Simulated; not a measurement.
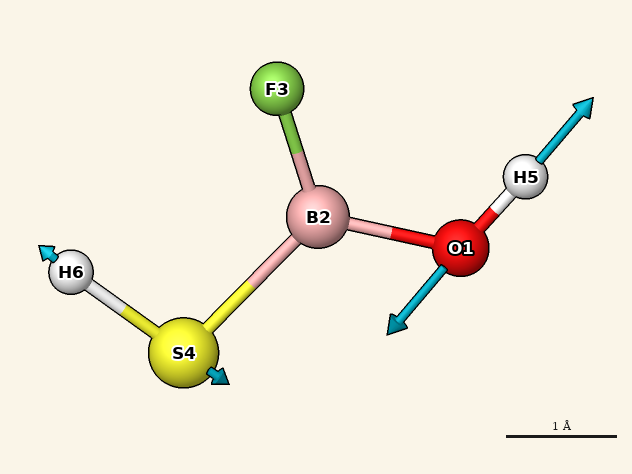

Arrows show the forces on the atoms, 0.2 Å of arrow for 1 eV/Å; forces under a tenth of the largest aren't drawn. Level of theory: SPW92 (LDA)/def2-TZVPP.

**Which bond do the forces act along most?**

O1–H5, now 0.906 Å: the forces push its atoms apart, so a first step downhill lengthens it.

List the force components in the frame of the picture (x right, y up, z towards the viewer), in eV/Å.

| atom | Fx | Fy | Fz |
| --- | --- | --- | --- |
| O1 | −2.66 | −3.14 | −1.10 |
| B2 | 0.12 | −0.19 | 0.14 |
| F3 | −0.16 | 0.35 | 0.06 |
| S4 | 0.97 | −0.67 | −0.35 |
| H5 | 2.54 | 2.97 | 0.95 |
| H6 | −0.82 | 0.68 | 0.30 |

The run behind this (6 atoms in its input) took 1.1 s on 4 threads (processor not recorded). The program was a development build.
